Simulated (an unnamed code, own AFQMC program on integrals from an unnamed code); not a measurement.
# WHO (doublet): quantum Monte Carlo beside coupled cluster at distance W1–O2 = 2.881 Å, def2-SVP, part 2 of 3

unnamed code, Gaussian basis, and an in-house AFQMC program on its integrals; all values are calculated; def2-SVP, frozen cores. The steps go on from the part before.

### Step 9. Phaseless AFQMC, CISD trial on UHF

It reads the integrals that the CCSD(T) run on this determinant wrote.

Run with:

```sh
afqmc ham --method phaseless --trial cisd --walkers 4000 --populations 20 --least-time 60 --time-step 0.005 --steps-per-block 50 --equilibration-blocks 40 --max-blocks 4000 --target-error 0.00043 --factor-cut 1e-05 --start spin_pure --seed 6093 --release-times 0.24,0.6,1.2,1.8,2.6 --release-step 0.04 --release-every 3 --taylor-order 6
```

Output:

```text
orbitals 46  electrons 7 6  factors 356 of 498
reference energy -141.59029015 Eh
CCSD correlation -0.28165954 Eh in 45 cycles, weight of the determinant in the CISD state 0.3588
energy of the start -142.306268 Eh
 block  time / (1/Eh)  mean weight  energy / Eh
     1     0.250  0.9952  -142.014609
     2     0.500  0.9967  -141.928790
     3     0.750  0.9984  -141.897943
     4     1.000  0.9992  -141.880699
     5     1.250  0.9999  -141.874900
     6     1.500  0.9996  -141.870655
     7     1.750  0.9998  -141.867006
     8     2.000  1.0001  -141.866621
     9     2.250  0.9998  -141.863395
    10     2.500  1.0001  -141.865229
    13     3.250  1.0001  -141.860838
    17     4.250  1.0001  -141.862915
    21     5.250  1.0002  -141.866717
    25     6.250  1.0000  -141.866004
    29     7.250  0.9998  -141.865498
    33     8.250  0.9993  -141.867235
    37     9.250  0.9998  -141.863181
    41    10.250  0.9998  -141.862618
    45    11.250  0.9999  -141.866936
    49    12.250  0.9992  -141.867410
    53    13.250  1.0001  -141.860520
    57    14.250  0.9994  -141.861609
    61    15.250  1.0000  -141.868029
    65    16.250  1.0000  -141.861201
    69    17.250  0.9998  -141.861991
    73    18.250  0.9997  -141.861216
    77    19.250  0.9996  -141.862579
    81    20.250  1.0005  -141.858784
    85    21.250  0.9998  -141.862554
    89    22.250  1.0002  -141.861637
    93    23.250  1.0003  -141.863032
    97    24.250  0.9997  -141.865381
   101    25.250  1.0001  -141.853716
   105    26.250  0.9997  -141.868692
   109    27.250  1.0002  -141.863748
   113    28.250  0.9992  -141.866539
   117    29.250  0.9995  -141.864686
   121    30.250  1.0008  -141.866872
   125    31.250  0.9998  -141.863588
   129    32.250  1.0001  -141.861052
   133    33.250  1.0002  -141.864586
   137    34.250  0.9998  -141.866558
   141    35.250  0.9994  -141.862838
   145    36.250  0.9995  -141.859190
   149    37.250  1.0003  -141.861887
   153    38.250  0.9998  -141.857489
   157    39.250  0.9997  -141.870964
error from the spread of 20 populations
released: time / (1/Eh)  energy / Eh  error  mean overlap
  0.24  -141.891369  0.029817  0.9988
  0.60  -141.861564  0.000502  0.9953
  1.20  -141.861862  0.001256  0.9896
  1.80  -141.864660  0.001222  0.9818
  2.60  -141.866864  0.001732  0.9752
energy -141.863125 +/- 0.000519 Eh
```

Energy -3860.2923 ± 0.0141 eV. Caveats: constraint bias not in the error; other amplitudes.

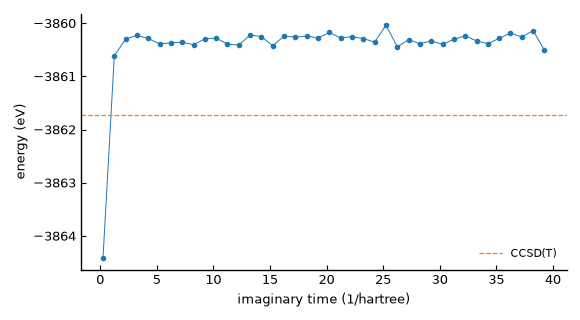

Block energies along the walk.

[end of part 2 of 3]
